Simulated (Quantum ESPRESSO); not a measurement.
# Carriers in GeF2 (invented, CdI2 type)

Wanted: the gap, valleys, effective masses and constant-relaxation-time transport of GeF2 (invented, CdI2 type).

Method: DFT LDA, scalar-relativistic, plane waves, PseudoDojo norm-conserving pseudopotentials, in Quantum ESPRESSO 7.5.

## Step 1: Starting point

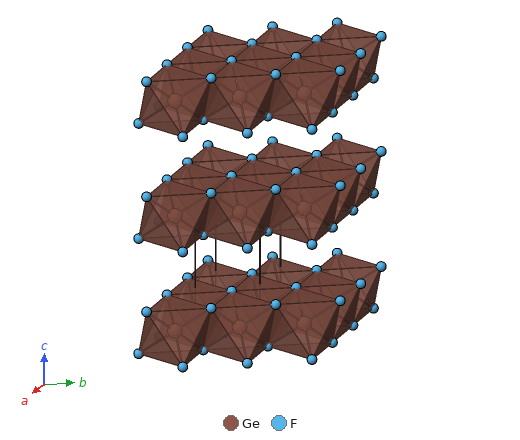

Start, viewed slightly off an axis; germanium brown, fluorine blue. 2×2×2 cells are drawn. Some periodic images of atoms are drawn too.

Structure file:

```cif
data_structure
_symmetry_space_group_name_H-M 'P-3m1'
_symmetry_Int_Tables_number 164
_cell_length_a 2.9133
_cell_length_b 2.9133
_cell_length_c 5.2787
_cell_angle_alpha 90.000
_cell_angle_beta 90.000
_cell_angle_gamma 120.000
_cell_volume 38.80
loop_
_atom_site_label
_atom_site_type_symbol
_atom_site_symmetry_multiplicity
_atom_site_Wyckoff_symbol
_atom_site_fract_x
_atom_site_fract_y
_atom_site_fract_z
_atom_site_occupancy
Ge1 Ge 1 a 0.00000 0.00000 0.00000 1
F1 F 2 d 0.33333 0.66667 0.22531 1
```

## Step 2: A first look on a coarse mesh

A cheap first run: it tells metal from semiconductor and sets the mesh and the occupations of what follows.

Contents of probe.in:

```
 &control
    calculation='scf',
    prefix='x',
    outdir='./tmp',
    pseudo_dir='./pseudo',
    tprnfor=.true.,
    tstress=.true.,
    verbosity='high',
 /
 &system
    ibrav=0,
    nat=3,
    ntyp=2,
    ecutwfc=84.0,
    occupations='smearing',
    smearing='gaussian',
    degauss=0.01,
 /
 &electrons
    conv_thr=1.0d-07,
    mixing_beta=0.7,
    electron_maxstep=100,
 /
ATOMIC_SPECIES
 Ge     72.6300  Ge.upf
 F      18.9984  F.upf
CELL_PARAMETERS angstrom
     2.913278106    0.000000000    0.000000000
    -1.456639053    2.522972848    0.000000000
     0.000000000    0.000000000    5.278680000
ATOMIC_POSITIONS crystal
 Ge     0.000000000   0.000000000   0.000000000
 F      0.333333333   0.666666667   0.225310000
 F      0.666666667   0.333333333   0.774690000
K_POINTS automatic
 9 9 4 0 0 0
```

The run is started by

```console
OMP_NUM_THREADS=1 mpirun -n 4 pw.x -nk 4 -in probe.in > probe.out
```

The program printed:

```text
Program PWSCF v.7.5

     This program is part of the open-source Quantum ESPRESSO suite
     for quantum simulation of materials; please cite
         "P. Giannozzi et al., J. Phys.:Condens. Matter 21 395502 (2009);
         "P. Giannozzi et al., J. Phys.:Condens. Matter 29 465901 (2017);
         "P. Giannozzi et al., J. Chem. Phys. 152 154105 (2020);
     in publications or presentations arising from this work. More details at

     Message from routine setup:
     using ibrav=0 with symmetry is DISCOURAGED, use correct ibrav instead

     G-vector sticks info
     --------------------
     sticks:   dense  smooth     PW     G-vecs:    dense   smooth      PW
     Sum         703     703    211                27161    27161    4357

     Using Slab Decomposition

     bravais-lattice index     =            0
     lattice parameter (alat)  =       5.5053  a.u.
     unit-cell volume          =     261.8282 (a.u.)^3
     number of atoms/cell      =            3
     number of atomic types    =            2
     number of electrons       =        28.00
     number of Kohn-Sham states=           18
     kinetic-energy cutoff     =      84.0000  Ry
     charge density cutoff     =     336.0000  Ry
     scf convergence threshold =      1.0E-07
     mixing beta               =       0.7000
     number of iterations used =            8  plain     mixing
     Exchange-correlation= SLA  PW   NOGX NOGC
                           (   1   4   0   0   0   0   0)

     celldm(1)=   5.505298  celldm(2)=   0.000000  celldm(3)=   0.000000
     celldm(4)=   0.000000  celldm(5)=   0.000000  celldm(6)=   0.000000

     crystal axes: (cart. coord. in units of alat)
               a(1) = (   1.000000   0.000000   0.000000 )
               a(2) = (  -0.500000   0.866025   0.000000 )
               a(3) = (   0.000000   0.000000   1.811938 )

     reciprocal axes: (cart. coord. in units 2 pi/alat)
               b(1) = (  1.000000  0.577350 -0.000000 )
               b(2) = (  0.000000  1.154701  0.000000 )
               b(3) = (  0.000000 -0.000000  0.551895 )

     PseudoPot. # 1 for Ge read from file:
     ./pseudo/Ge.upf
     Pseudo is Norm-conserving + core correction, Zval = 14.0
     Using radial grid of 1524 points,  6 beta functions with:
                l(1) =   0
                l(2) =   0
                l(3) =   1
                l(4) =   1
                l(5) =   2
                l(6) =   2

     PseudoPot. # 2 for F  read from file:
     ./pseudo/F.upf
     Pseudo is Norm-conserving + core correction, Zval =  7.0
     Using radial grid of  824 points,  5 beta functions with:
                l(1) =   0
                l(2) =   0
                l(3) =   1
                l(4) =   1
                l(5) =   2

     atomic species   valence    mass     pseudopotential
     Ge               14.00    72.63000     Ge( 1.00)
     F                 7.00    18.99840     F ( 1.00)

     12 Sym. Ops., with inversion, found

                                    s                        frac. trans.

      isym =  1     identity

 cryst.   s( 1) = (     1          0          0      )
                  (     0          1          0      )
                  (     0          0          1      )

 cart.    s( 1) = (  1.0000000  0.0000000  0.0000000 )
                  (  0.0000000  1.0000000  0.0000000 )
                  (  0.0000000  0.0000000  1.0000000 )

      isym =  2     180 deg rotation - cart. axis [1,0,0]

 cryst.   s( 2) = (     1          0          0      )
                  (    -1         -1          0      )
                  (     0          0         -1      )

 cart.    s( 2) = (  1.0000000  0.0000000  0.0000000 )
                  (  0.0000000 -1.0000000  0.0000000 )
                  (  0.0000000  0.0000000 -1.0000000 )

      isym =  3     120 deg rotation - cryst. axis [0,0,1]

 cryst.   s( 3) = (     0          1          0      )
                  (    -1         -1          0      )
                  (     0          0          1      )

 cart.    s( 3) = ( -0.5000000 -0.8660254  0.0000000 )
                  (  0.8660254 -0.5000000  0.0000000 )
                  (  0.0000000  0.0000000  1.0000000 )

      isym =  4     120 deg rotation - cryst. axis [0,0,-1]

 cryst.   s( 4) = (    -1         -1          0      )
                  (     1          0          0      )
                  (     0          0          1      )

 cart.    s( 4) = ( -0.5000000  0.8660254  0.0000000 )
                  ( -0.8660254 -0.5000000  0.0000000 )
                  (  0.0000000  0.0000000  1.0000000 )

      isym =  5     180 deg rotation - cryst. axis [0,1,0]

 cryst.   s( 5) = (    -1         -1          0      )
[...]
cart.    s( 5) = ( -0.5000000 -0.8660254  0.0000000 )
[...]
isym =  6     180 deg rotation - cryst. axis [1,1,0]

 cryst.   s( 6) = (     0          1          0      )
[...]
cart.    s( 6) = ( -0.5000000  0.8660254  0.0000000 )
[...]
isym =  7     inversion

 cryst.   s( 7) = (    -1          0          0      )
[...]
cart.    s( 7) = ( -1.0000000  0.0000000  0.0000000 )
[...]
isym =  8     inv. 180 deg rotation - cart. axis [1,0,0]

 cryst.   s( 8) = (    -1          0          0      )
[...]
cart.    s( 8) = ( -1.0000000  0.0000000  0.0000000 )
[...]
isym =  9     inv. 120 deg rotation - cryst. axis [0,0,1]

 cryst.   s( 9) = (     0         -1          0      )
[...]
cart.    s( 9) = (  0.5000000  0.8660254  0.0000000 )
[...]
isym = 10     inv. 120 deg rotation - cryst. axis [0,0,-1]

 cryst.   s(10) = (     1          1          0      )
[...]
cart.    s(10) = (  0.5000000 -0.8660254  0.0000000 )
[...]
isym = 11     inv. 180 deg rotation - cryst. axis [0,1,0]

 cryst.   s(11) = (     1          1          0      )
                  (     0         -1          0      )
                  (     0          0          1      )

 cart.    s(11) = (  0.5000000  0.8660254  0.0000000 )
                  (  0.8660254 -0.5000000  0.0000000 )
                  (  0.0000000  0.0000000  1.0000000 )

      isym = 12     inv. 180 deg rotation - cryst. axis [1,1,0]

 cryst.   s(12) = (     0         -1          0      )
                  (    -1          0          0      )
                  (     0          0          1      )

 cart.    s(12) = (  0.5000000 -0.8660254  0.0000000 )
[...]
k = 0.1111 0.5774 0.0000 (  3414 PWs)   bands (ev):

[...]
k = 0.1111 0.5774 0.1380 (  3410 PWs)   bands (ev):

[...]
k = 0.1111 0.5774-0.2759 (  3400 PWs)   bands (ev):

[...]
k = 0.2222 0.3849 0.0000 (  3418 PWs)   bands (ev):

[...]
k = 0.2222 0.3849 0.1380 (  3426 PWs)   bands (ev):

[...]
k = 0.2222 0.3849-0.2759 (  3406 PWs)   bands (ev):

[...]
k = 0.2222 0.5132 0.0000 (  3401 PWs)   bands (ev):

[...]
k = 0.2222 0.5132 0.1380 (  3406 PWs)   bands (ev):

[...]
k = 0.2222 0.5132-0.2759 (  3412 PWs)   bands (ev):

[...]
k = 0.3333 0.5774 0.0000 (  3402 PWs)   bands (ev):

[...]
k = 0.3333 0.5774 0.1380 (  3411 PWs)   bands (ev):

[...]
k = 0.3333 0.5774-0.2759 (  3426 PWs)   bands (ev):

[...]
occupation numbers
[...]
k = 0.0000 0.1283-0.1380 (  3376 PWs)   bands (ev):

[...]
occupation numbers
[...]
k = 0.0000 0.2566-0.1380 (  3395 PWs)   bands (ev):

[...]
occupation numbers
[...]
k = 0.0000 0.3849-0.1380 (  3409 PWs)   bands (ev):

[...]
occupation numbers
[...]
k = 0.0000 0.5132-0.1380 (  3405 PWs)   bands (ev):

[...]
14.9003  15.8896

     occupation numbers
[...]
0.0000   0.0000

          k =-0.1111 0.3208-0.1380 (  3404 PWs)   bands (ev):

[...]
14.2610  16.2506

     occupation numbers
[...]
0.0000   0.0000

          k =-0.1111 0.4491-0.1380 (  3407 PWs)   bands (ev):

   -18.2829 -17.6899 -17.5746 -17.4870 -17.4445 -16.9784 -16.0666  -2.8934
    -1.0936   0.4007   0.6570   1.5726   1.7384   7.0350  10.2506  13.5801
    13.8154  17.1082

     occupation numbers
     1.0000   1.0000   1.0000   1.0000   1.0000   1.0000   1.0000   1.0000
     1.0000   1.0000   1.0000   1.0000   1.0000   1.0000   0.0000   0.0000
     0.0000   0.0000

          k =-0.2222 0.5132-0.1380 (  3406 PWs)   bands (ev):

   -18.2309 -17.9121 -17.5539 -17.5005 -17.4397 -16.5841 -16.0878  -2.7310
    -0.9944  -0.2821   0.3262   1.4040   1.6789   7.3227  10.5929  12.3350
    14.1540  17.8330

     occupation numbers
     1.0000   1.0000   1.0000   1.0000   1.0000   1.0000   1.0000   1.0000
     1.0000   1.0000   1.0000   1.0000   1.0000   1.0000   0.0000   0.0000
     0.0000   0.0000

     the Fermi energy is     8.4507 ev

!    total energy              =    -276.72990286 Ry
     estimated scf accuracy    <       0.00000001 Ry
     smearing contrib. (-TS)   =      -0.00000000 Ry
     internal energy E=F+TS    =    -276.72990286 Ry

     The total energy is F=E-TS. E is the sum of the following terms:
     one-electron contribution =    -172.20623583 Ry
     hartree contribution      =     104.61042288 Ry
     xc contribution           =     -64.72095157 Ry
     ewald contribution        =    -144.41313834 Ry

     convergence has been achieved in   7 iterations

     Forces acting on atoms (cartesian axes, Ry/au):

     atom    1 type  1   force =    -0.00000000    0.00000000    0.00000000
     atom    2 type  2   force =     0.00000000    0.00000000    0.09721965
     atom    3 type  2   force =     0.00000000    0.00000000   -0.09721965
     The non-local contrib.  to forces
     atom    1 type  1   force =     0.00000000    0.00000000    0.00000000
     atom    2 type  2   force =     0.00000000   -0.00000000   -0.72829519
     atom    3 type  2   force =     0.00000000    0.00000000    0.72829519
     The ionic contribution  to forces
     atom    1 type  1   force =     0.00000000    0.00000000   -0.00000000
     atom    2 type  2   force =     0.00000001   -0.00000001   21.90425062
     atom    3 type  2   force =    -0.00000001    0.00000001  -21.90425062
     The local contribution  to forces
     atom    1 type  1   force =    -0.00000000    0.00000000    0.00000000
     atom    2 type  2   force =     0.00000018   -0.00000010  -21.08703773
     atom    3 type  2   force =    -0.00000018    0.00000010   21.08703773
     The core correction contribution to forces
     atom    1 type  1   force =     0.00000000    0.00000000    0.00000000
     atom    2 type  2   force =    -0.00000000    0.00000000    0.00818227
     atom    3 type  2   force =     0.00000000   -0.00000000   -0.00818227
     The Hubbard contrib.    to forces
     atom    1 type  1   force =     0.00000000    0.00000000    0.00000000
     atom    2 type  2   force =     0.00000000    0.00000000    0.00000000
     atom    3 type  2   force =     0.00000000    0.00000000    0.00000000
     The SCF correction term to forces
     atom    1 type  1   force =    -0.00000000    0.00000000   -0.00000000
     atom    2 type  2   force =    -0.00000000    0.00000000    0.00011968
     atom    3 type  2   force =     0.00000000   -0.00000000   -0.00011968

     Total force =     0.137489     Total SCF correction =     0.000169

     Computing stress (Cartesian axis) and pressure

          total   stress  (Ry/bohr**3)                   (kbar)     P=      340.22
   0.00266663  -0.00000000   0.00000000          392.27       -0.00        0.00
   0.00000000   0.00266663   0.00000000            0.00      392.27        0.00
   0.00000000   0.00000000   0.00160508            0.00        0.00      236.12

     kinetic stress (kbar)  74531.07      0.00      0.00
                                0.00  74531.07      0.00
                                0.00      0.00  74773.26

     local   stress (kbar) -49331.16      0.00     -0.00
                                0.00 -49331.16      0.00
                               -0.00      0.00  56947.96

     nonloc. stress (kbar) -43674.68     -0.00      0.00
                               -0.00 -43674.68      0.00
                                0.00      0.00 -43731.64

     hartree stress (kbar)  35191.52     -0.00      0.00
                               -0.00  35191.52      0.00
                                0.00      0.00 -11608.91

     exc-cor stress (kbar)   6166.52      0.00      0.00
                                0.00   6166.52      0.00
                                0.00      0.00   6166.52

     corecor stress (kbar) -15384.71      0.00     -0.00
                                0.00 -15384.71      0.00
                               -0.00      0.00 -15386.82

     ewald   stress (kbar)  -7106.29     -0.00      0.00
                               -0.00  -7106.29     -0.00
                                0.00     -0.00 -66924.23

     hubbard stress (kbar)      0.00      0.00      0.00
                                0.00      0.00      0.00
                                0.00      0.00      0.00

     DFT-D   stress (kbar)      0.00      0.00      0.00
[...]
XDM     stress (kbar)      0.00      0.00      0.00
[...]
dft-nl  stress (kbar)      0.00      0.00      0.00
                                0.00      0.00      0.00
                                0.00      0.00      0.00

     TS-vdW  stress (kbar)      0.00      0.00      0.00
                                0.00      0.00      0.00
                                0.00      0.00      0.00

     MDB     stress (kbar)      0.00      0.00      0.00
                                0.00      0.00      0.00
                                0.00      0.00      0.00

     3D-RISM stress (kbar)      0.00      0.00      0.00
                                0.00      0.00      0.00
                                0.00      0.00      0.00

     Writing all to output data dir ./tmp/x.save/ :
     XML data file, charge density, pseudopotentials, collected wavefunctions

   JOB DONE.
```

Wall time 9.2 s (4 MPI ranks of Arm Neoverse V1, shared host); peak memory 0.09 GiB.

A gap read on the k-mesh alone can miss the band edges.

Numbers from this step:

```
free energy                  : -3765.1021 eV
energy per atom              : -1255.0340 eV
volume per atom              : 12.93 Å³
pressure                     : 34.02 GPa
gap on the ground-state mesh : 1.758 eV
```

Force by atom:

| atom | x (eV/Å) | y (eV/Å) | z (eV/Å) | size |
| --- | --- | --- | --- | --- |
| Ge1 | 0.00 | 0.00 | 0.00 | 0.00 |
| F2 | 0.00 | 0.00 | 2.50 | 2.50 |
| F3 | 0.00 | 0.00 | -2.50 | 2.50 |

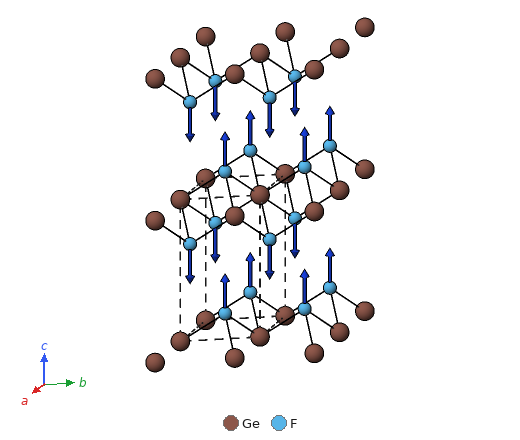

Force as arrows, the longest 2.50 eV/Å. Bonds to atoms that aren't drawn are left out. 2×2×2 cells are drawn. Some periodic images of atoms are drawn too.

The cell starts compressed (34.0 GPa), and the mesh shows a gap of 1.76 eV.

[end of part 1 of 5]

[Launcher and loader lines and one remark on files are left out of these logs.]

[Logs are printed without paths, hosts, clocks, repeated set-up lines and the standing remarks that a program may print on its own settings, such as how far it seeks lower states.]

[Hosts, paths, dates, database ids (printed as entryN), source tags and the programs' standing remarks are cut or masked in the printed files.]
